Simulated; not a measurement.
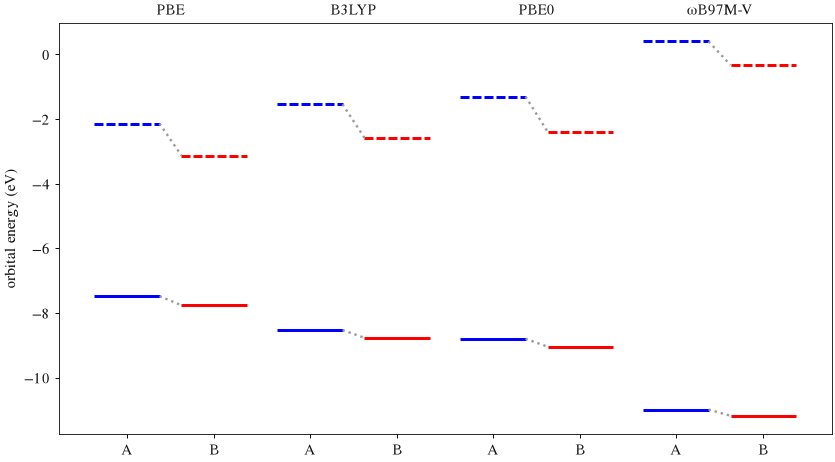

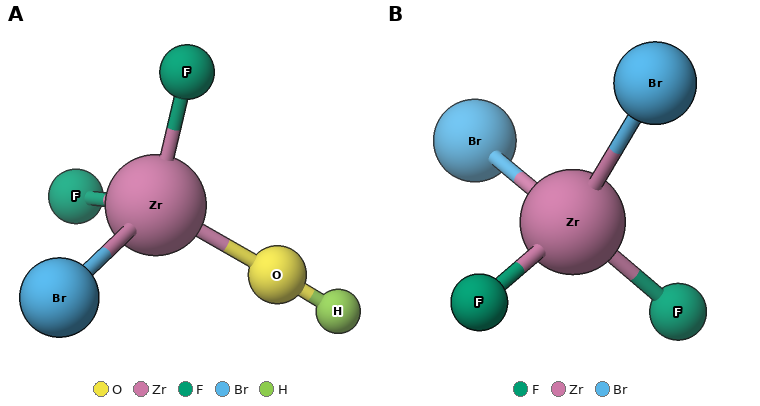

One change: A, ZrHOBrF₂ (SMILES [OH][Zr]([F])([F])[Br]), becomes B, ZrBr₂F₂ (SMILES [F][Zr]([F])([Br])[Br]). OH on Zr is replaced by Br. HOMO (solid) and LUMO (dashed) computed in def2-TZVPP at PBE0-D4/def2-TZVP geometries, both minima by their frequencies, gas phase. Empty levels above zero depend strongly on the basis.

**What does the change do to HOMO and LUMO?**

PBE: the HOMO falls by 0.28 eV, the LUMO falls by 0.99 eV, and the separation goes from 5.34 to 4.63 eV. B3LYP: the HOMO falls by 0.24 eV, the LUMO falls by 1.04 eV, and the separation goes from 6.98 to 6.18 eV. PBE0: the HOMO falls by 0.24 eV, the LUMO falls by 1.08 eV, and the separation goes from 7.49 to 6.65 eV. ωB97M-V: the HOMO falls by 0.19 eV, the LUMO falls by 0.73 eV, and the separation goes from 11.39 to 10.85 eV.

**Do the functionals agree on the effect?**

They agree on the direction for both levels; the HOMO shift lies between −0.28 and −0.19 eV and the LUMO shift between −1.08 and −0.73 eV, while the separations themselves differ by up to 6.2 eV between functionals.

Caveats: core potentials past krypton.
